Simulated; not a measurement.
# AcS (CsCl type): a single-point run

Aim: a sound single-point run of AcS (CsCl type). The structure is shown as the input types it.

Program: an electronic-structure code. Level of theory: DFT PBE, scalar-relativistic, plane waves, PAW. These are calculated values, not measurements.

### 1 The structure to begin with

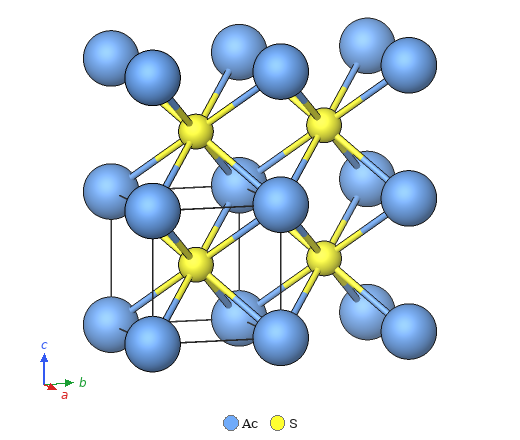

Start, viewed slightly off an axis; actinium blue, sulfur yellow. 1×2×2 cells are drawn. Atoms on the faces are drawn again on the opposite ones.

Coordinates:

```
CELL_PARAMETERS angstrom
3.71262 0.00000 0.00000
0.00000 3.71262 0.00000
0.00000 0.00000 3.71262
ATOMIC_POSITIONS crystal
Ac 0.00000 0.00000 0.00000
S 0.50000 0.50000 0.50000
```

### 2 The calculation

input.yaml

```yaml
crystal:
  lattice:
    - [3.712624336, 0.0, 0.0]
    - [0.0, 3.712624336, 0.0]
    - [0.0, 0.0, 3.712624336]
  atoms:
    - { symbol: Ac, position: [0.0, 0.0, 0.0], spin: 2.0 }
    - { symbol: S, position: [0.5, 0.5, 0.5] }
basis:
  ecutwfc: 600
  ecutrho_ratio: 5
kpoints:
  mp_grid: { grid: [10, 10, 10] }
hamiltonian:
  xc: pbe
scf:
  occupations: { method: gaussian, width: 0.05 }
  max_iter: 60
output:
  forces: true
  stress: true
```

Run with:

```
> dft run input.yaml --threads 2 --pin off --max-ram 3072MiB --backend cpu --events-out ev --progress --plain --runs-dir out
```

**Question.** How will this run end, and is anything wrong with its input?

The program refused the input before any cycle. Its message: «inconsistent input (magnetization.spin_polarized): false but per-atom `spin:`, `per_species`, `initial_magnetization`, `magnetic_field`, or `spin_locking` is set»

The atoms carry spins in the input while the run has one spin channel.

Fix: make the spin settings agree.

Time and hardware: the run behind this (2 atoms in its input) lasted 0.02 s of wall time on 2 threads (processor not recorded). The program was a development build.
